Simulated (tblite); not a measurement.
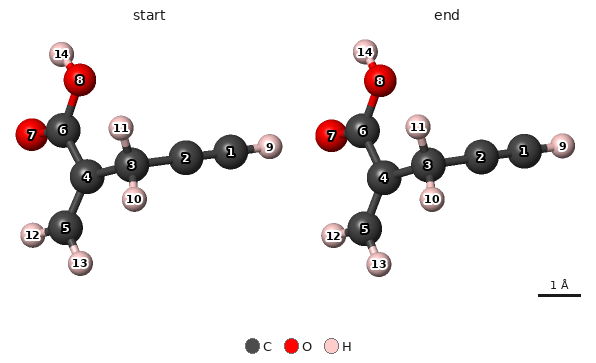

The structure of C6H6O2 before (left) and after (right) a relaxation, at one scale.

The picture is a ball-and-stick view, seen at a tilt.

Computed with GFN2-xTB geometry optimisation, gas phase (tblite 0.8.0). 

**Summarise the run.**

The energy falls by 0.098 eV in 46 geometry steps. H14 moves most after the best rigid fit: 0.15 Å. By element the largest moves are H 0.15 Å, C 0.11 Å, O 0.06 Å. Near-neighbour distances that change, for instance: C2–C3 1.478 → 1.452 Å, C5–H12 1.092 → 1.077 Å, C4–C5 1.344 → 1.329 Å, C1–H9 1.063 → 1.049 Å. Among the angles between lasting bonds that change: C6–O8–H14 102.5° → 109.8°, H10–C3–H11 106.0° → 109.3°, C3–C4–C6 120.1° → 117.7°. The run took 0.18 s on 1 thread of Arm Neoverse V2, on a shared host.
